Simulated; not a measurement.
# LiH (001) on BaMoO3(001): work function and capacitance, part 4 of 8

Aim: how a film of LiH (001) changes the work function of BaMoO3(001), and how thick it looks to a field.

Plane-wave DFT, PBEsol, built-in PAW (the session's first sound run).

So far, work function, upper face (eV): step 2 (the bare metal) 3.39; step 3 (19 atoms, units 1) 3.29.

**7. Field on, atoms free, 19 atoms, units 1, field -0.1 V/Å**

The opposite sign, again from the field-free geometry; the difference of the two cancels what relaxes without a field.

The input, input.yaml:

```yaml
crystal:
  lattice:
    - [4.0800000039, 0.0, 0.0]
    - [0.0, 4.0800000039, 0.0]
    - [0.0, 0.0, 30.9817063374]
  atoms:
    - { symbol: Ba, position: [0.0, 0.0, 0.2904940064] }
    - { symbol: O, position: [0.5, 0.5, 0.2904940064] }
    - { symbol: Mo, position: [0.5, 0.5, 0.3551818982] }
    - { symbol: O, position: [0.0, 0.5, 0.3551818982] }
    - { symbol: O, position: [0.5, 0.0, 0.3551818982] }
    - { symbol: Ba, position: [0.0, 0.0, 0.41986979] }
    - { symbol: O, position: [0.5, 0.5, 0.41986979] }
    - { symbol: Mo, position: [0.5, 0.5, 0.4828063608] }
    - { symbol: O, position: [0.0, 0.5, 0.48310519] }
    - { symbol: O, position: [0.5, 0.0, 0.48310519] }
    - { symbol: Ba, position: [0.0, 0.0, 0.5500382436] }
    - { symbol: O, position: [0.5, 0.5, 0.5466035379] }
    - { symbol: Mo, position: [0.5, 0.5, 0.6083504914] }
    - { symbol: O, position: [0.0, 0.5, 0.6103545544] }
    - { symbol: O, position: [0.5, 0.0, 0.6103545544] }
    - { symbol: Li, position: [0.0, 0.0, 0.7015929954] }
    - { symbol: Li, position: [0.5, 0.5, 0.7205031791] }
    - { symbol: H, position: [0.0, 0.5, 0.7120773512] }
    - { symbol: H, position: [0.5, 0.0, 0.7120773512] }
kpoints:
  mp_grid: { grid: [8, 8, 1] }
hamiltonian:
  xc: pbesol
scf:
  occupations: { method: fermi_dirac, width: 0.1 }
  convergence: { dr2_threshold: 1.0e-10 }
efield:
  axis: 3
  dipole_correction: true
  ramp_position: 0.97
  ramp_width: 0.06
  amplitude: -0.1
relax:
  f_tol: 0.001
  max_steps: 60
  constraints: [{ sites: [0, 1, 2, 3, 4, 5, 6] }]
output:
  write_potential: true
  write_density: true
  volumetric_format: npy
```

Started as:

```console
dft run input.yaml --threads 4 --pin off --max-ram 12288MiB --backend cpu --events-out ev --progress --plain --runs-dir out
```

Numbers of over 12 decimals in the logs are rounded to 6 here.

Log:

```text
[...]
Crystal: 19 atoms, lattice volume = 515.734 Å³
Basis set: ecut = 420 eV, 10095 PW (Γ), exchange–correlation on 60×60×432 points (8 copies of the dense FFT grid, shifted against one another)
Bands: 86, of which v1, the nominal top of the filled ones, is band 67 counted from 1 (66 counted from 0)
Symmetry: 8 space group operations
[...]
k-points: 15 of 64
[...]
SCF iter   1: F=—  HF=-37800.789011 eV  |F-HF|=—  |Δ(HF+E_count)|=         —  Δρ=1.13e-1  dr2=1.02e2  ethr=3.10e-3  p=-0.153 e·Å  D=-5.38e-2 V/Å  ΔV_dip=1.67 eV  dr2_dipole=4.61e0  V_vac-E_F(+/−)=5.15/6.35 eV  ⟨swp⟩=13.5  Hψ=7705  notcnv=0  defer=1
[...]
SCF iter  30: F=-37777.833210 eV  HF=-37777.833210 eV  |F-HF|=5.09e-11  |Δ(HF+E_count)|=  7.28e-11  Δρ=1.35e-8  dr2=2.29e-12  ethr=1.00e-12  p=-0.334 e·Å  D=-1.17e-1 V/Å  ΔV_dip=3.63 eV  dr2_dipole=3.65e-13  V_vac-E_F(+/−)=2.55/1.78 eV  ⟨swp⟩=7.7  Hψ=6639  notcnv=0
[...]
SCF 1 converged in 30 iterations: F = -37777.833210 eV  dr2 = 2.29e-12
[...]
relax step   1: F+E_penalty+E_count = -37777.83320992 eV  Δ(F+E_penalty+E_count) = +0.000e0 eV  max|allowed force component| = 2.526e-2 eV/Å  Δτ_max = 0.0000 Å  (30 SCF iters, accepted)
[...]
SCF iter   9: F=-37777.829124 eV  HF=-37777.829124 eV  |F-HF|=8.73e-11  |Δ(HF+E_count)|=  2.55e-10  Δρ=6.51e-8  dr2=7.49e-11  ethr=1.00e-12  p=-0.358 e·Å  D=-1.26e-1 V/Å  ΔV_dip=3.89 eV  dr2_dipole=1.77e-11  V_vac-E_F(+/−)=2.81/1.78 eV  ⟨swp⟩=7.4  Hψ=7315  notcnv=0
[...]
SCF 2 converged in 9 iterations: F = -37777.829124 eV  dr2 = 7.49e-11
relax step   2: F+E_penalty+E_count = -37777.82912413 eV  Δ(F+E_penalty+E_count) = +4.086e-3 eV  max|allowed force component| = 1.143e-1 eV/Å  Δτ_max = 0.0439 Å  (9 SCF iters, rejected (line search))
SCF iter   1: F=—  HF=-37777.833198 eV  |F-HF|=—  |Δ(HF+E_count)|=         —  Δρ=3.69e-4  dr2=6.49e-3  ethr=4.92e-5  p=-0.358 e·Å  D=-1.26e-1 V/Å  ΔV_dip=3.89 eV  dr2_dipole=4.65e-3  V_vac-E_F(+/−)=2.81/1.78 eV  ⟨swp⟩=3.6  Hψ=2044  notcnv=0  defer=27
[...]
SCF iter  10: F=-37777.833435 eV  HF=-37777.833435 eV  |F-HF|=6.55e-11  |Δ(HF+E_count)|=  5.82e-11  Δρ=2.76e-8  dr2=1.95e-11  ethr=1.00e-12  p=-0.339 e·Å  D=-1.19e-1 V/Å  ΔV_dip=3.68 eV  dr2_dipole=1.09e-11  V_vac-E_F(+/−)=2.60/1.78 eV  ⟨swp⟩=6.8  Hψ=6607  notcnv=0
[...]
SCF 3 converged in 10 iterations: F = -37777.833435 eV  dr2 = 1.95e-11
relax step   3: F+E_penalty+E_count = -37777.83343491 eV  Δ(F+E_penalty+E_count) = -2.250e-4 eV  max|allowed force component| = 1.110e-2 eV/Å  Δτ_max = 0.0071 Å  (10 SCF iters, accepted)
[...]
relax step   4: F+E_penalty+E_count = -37777.83343833 eV  Δ(F+E_penalty+E_count) = -3.416e-6 eV  max|allowed force component| = 2.164e-3 eV/Å  Δτ_max = 0.0017 Å  (7 SCF iters, accepted)
[...]
relax step   5: F+E_penalty+E_count = -37777.83343939 eV  Δ(F+E_penalty+E_count) = -1.060e-6 eV  max|allowed force component| = 1.039e-3 eV/Å  Δτ_max = 0.0011 Å  (6 SCF iters, accepted)
SCF iter   1: F=—  HF=-37777.833228 eV  |F-HF|=—  |Δ(HF+E_count)|=         —  Δρ=7.33e-6  dr2=4.50e-7  ethr=3.65e-9  p=-0.339 e·Å  D=-1.19e-1 V/Å  ΔV_dip=3.68 eV  dr2_dipole=2.46e-9  V_vac-E_F(+/−)=2.60/1.78 eV  ⟨swp⟩=2.1  Hψ=2621  notcnv=0  defer=25
[...]
SCF iter   6: F=-37777.833439 eV  HF=-37777.833439 eV  |F-HF|=1.82e-10  |Δ(HF+E_count)|=  2.26e-10  Δρ=6.90e-8  dr2=3.01e-11  ethr=1.00e-12  p=-0.339 e·Å  D=-1.19e-1 V/Å  ΔV_dip=3.68 eV  dr2_dipole=7.98e-12  V_vac-E_F(+/−)=2.60/1.78 eV  ⟨swp⟩=5.9  Hψ=7881  notcnv=0
[...]
SCF 6 converged in 6 iterations: F = -37777.833439 eV  dr2 = 3.01e-11
relax step   6: F+E_penalty+E_count = -37777.83343944 eV  Δ(F+E_penalty+E_count) = -4.742e-8 eV  max|allowed force component| = 5.682e-4 eV/Å  Δτ_max = 0.0002 Å  (6 SCF iters, accepted)
[...]
the search or the solves at the SCF's close seem to have found levels that the self-consistency loop had missed (the run counts 1). By its estimate they hold under 1e-12 electrons; where the run keeps them, the occupations were computed again with them
[...]
SCF converged after 6 iterations
Free energy (F): -37777.833439 eV
[...]
Internal energy: -37777.649618 eV  (E = F + TS)
E sigma→0 (E₀):  -37777.741529 eV
Entropy (-TS):   -0.183821 eV (-9.675 meV/atom)
Fermi energy:    4.273913 eV
Dipole field:    D = -0.118809 V/Å  (p = -0.338621 e·Å, saw-weighted, corrected)
Work function:   not extracted (applied field tilts the vacuum); planar V_es + V_field profile in the machine report
[...]
--- Forces (eV/Å), atoms counted from 1 ---
  atom   1  Ba     0.00000000     0.00000000     0.84401173
  atom   2  O      0.00000000     0.00000000    -0.08587942
  atom   3  Mo     0.00000000     0.00000000    -0.31629723
  atom   4  O     -0.00000000     0.00000000    -0.22213040
  atom   5  O      0.00000000     0.00000000    -0.22213040
  atom   6  Ba     0.00000000     0.00000000     0.03265268
  atom   7  O     -0.00000000     0.00000000    -0.03029060
  atom   8  Mo     0.00000000     0.00000000     0.00042345
  atom   9  O     -0.00000000     0.00000000    -0.00005030
  atom  10  O      0.00000000     0.00000000    -0.00005030
  atom  11  Ba    -0.00000000     0.00000000     0.00002155
  atom  12  O     -0.00000000     0.00000000    -0.00056824
  atom  13  Mo     0.00000000     0.00000000     0.00029987
  atom  14  O      0.00000000     0.00000000    -0.00002159
  atom  15  O      0.00000000     0.00000000    -0.00002159
  atom  16  Li     0.00000000     0.00000000     0.00013840
  atom  17  Li    -0.00000000     0.00000000    -0.00006582
  atom  18  H     -0.00000000     0.00000000    -0.00001069
  atom  19  H     -0.00000000     0.00000000    -0.00001069
  max |Σ_I F_I| component: 2.04e-5 eV/Å
--- Band table (eV; the first three rows and the last of 15) ---
  k-point 0: bands = [... 63 lower, 2.4166, 2.5163, 2.8255, 2.8255, 2.8339, 3.8723, 3.8723, 4.1905, ... 15 higher]
  k-point 1: bands = [... 63 lower, 2.8054, 2.8753, 2.9400, 3.1228, 3.2793, 3.8237, 3.8835, 3.9790, ... 15 higher]
  k-point 2: bands = [... 63 lower, 2.8582, 3.0918, 3.7209, 3.7501, 3.8418, 3.9359, 4.1244, 4.3393, ... 15 higher]
  k-point 14: bands = [... 63 lower, 1.7564, 4.9990, 4.9990, 5.1846, 5.4225, 5.4225, 5.5823, 5.7494, ... 15 higher]
--- Relaxed structure (6 steps of the walk, 5 accepted, 0 SCFs on fresh bases) ---
  F+E_penalty+E_count = -37777.83343944 eV   max|allowed force component| = 5.682e-4 eV/Å
  atoms:
    - { symbol: Ba, position: [0.0, 0.0, 0.290494] }
    - { symbol: O, position: [0.5, 0.5, 0.290494] }
    - { symbol: Mo, position: [0.5, 0.5, 0.355182] }
    - { symbol: O, position: [0.0, 0.5, 0.355182] }
    - { symbol: O, position: [0.5, 0.0, 0.355182] }
    - { symbol: Ba, position: [0.0, 0.0, 0.419870] }
    - { symbol: O, position: [0.5, 0.5, 0.419870] }
    - { symbol: Mo, position: [0.5, 0.5, 0.482804] }
    - { symbol: O, position: [0, 0.5, 0.483104] }
    - { symbol: O, position: [0.5, 0.0, 0.483104] }
    - { symbol: Ba, position: [0, 0.0, 0.550039] }
    - { symbol: O, position: [0.5, 0.5, 0.546591] }
    - { symbol: Mo, position: [0.5, 0.5, 0.608344] }
    - { symbol: O, position: [0, 0.5, 0.610390] }
    - { symbol: O, position: [0.5, 0.0, 0.610390] }
    - { symbol: Li, position: [0, 0.0, 0.701544] }
    - { symbol: Li, position: [0.5, 0.5, 0.720299] }
    - { symbol: H, position: [0, 0.5, 0.712289] }
    - { symbol: H, position: [0.5, 0.0, 0.712289] }
```

It took 2.8 min on 4 threads of Arm Neoverse V1, shared host; peak memory 1.5 GiB; 11 min of CPU time.

The steps of the relaxation:

```
step  energy less that of the first step (eV)  largest force component (eV/Å)
   1                                   0.0000                          0.0253
   2                                   0.0041                          0.1143
   3                                  -0.0002                          0.0111
   4                                  -0.0002                          0.0022
   5                                  -0.0002                          0.0010
   6                                  -0.0002                          0.0006
```

Relaxation step 2 was tried and not accepted.

The run keeps the 8 symmetry operations that it works with, so distortions that break them were not tested.

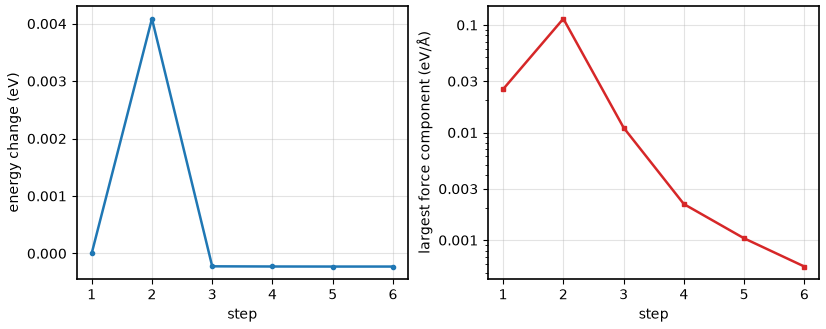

Energy and largest force along the relaxation.

Numbers from this step:

```
energy at zero smearing : -37777.7415 eV
dipole along the normal : -0.3386 e·Å
```

The relaxation took 6 steps and lowered the energy by 2.3e-4 eV; the largest force on the free atoms ends at 5.7e-4 eV/Å.

The dipole is -0.339 e·Å.

(Continued in part 5 of 8.)

[Logs are printed without paths, hosts, clocks, repeated set-up lines and the standing remarks that a program may print on its own settings, such as how far it seeks lower states.]

[Hosts, paths, dates, database ids (printed as entryN), source tags and the programs' standing remarks are cut or masked in the printed files.]

[Maps of the electrostatic potential energy from the program leave out the sawtooth potential of an applied field or a dipole correction, so their vacuum need not be flat; planar profiles and work functions include it.]
